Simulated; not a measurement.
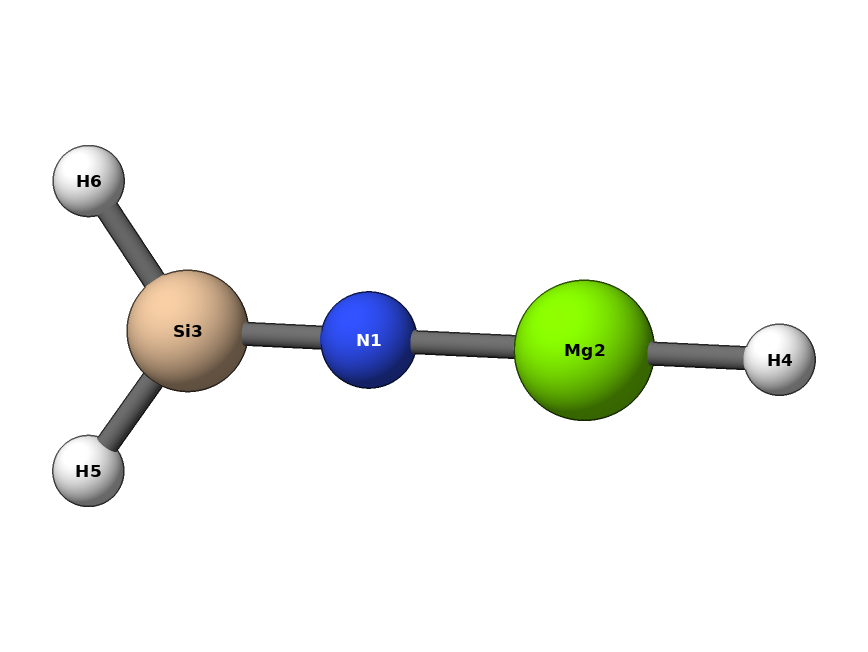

The questions are on Mulliken charges. The computed structure is the end point of a PBE0-D4/def2-TZVP optimisation. No frequency run is at hand to confirm it as a minimum. Properties computed with RKS PBE0-D4/def2-TZVP.

**Which atom carries the highest charge (most positive or least negative)?**

Mg2 (0.50 e).

**And the lowest?**

N1 (−0.62 e).

List the Mulliken charges.

| atom | value (e) |
| --- | --- |
| N1 | −0.62 |
| Mg2 | 0.50 |
| Si3 | 0.28 |
| H4 | −0.13 |
| H5 | −0.02 |
| H6 | −0.02 |

Mulliken values depend strongly on the basis set and can even reverse the polarity of a bond.

The PBE0-D4/def2-TZVP run behind this (6 atoms in its input) took 14 s (wall time) on 2 threads of Intel Xeon Platinum 8259CL. The host was shared, and the program was a development build.
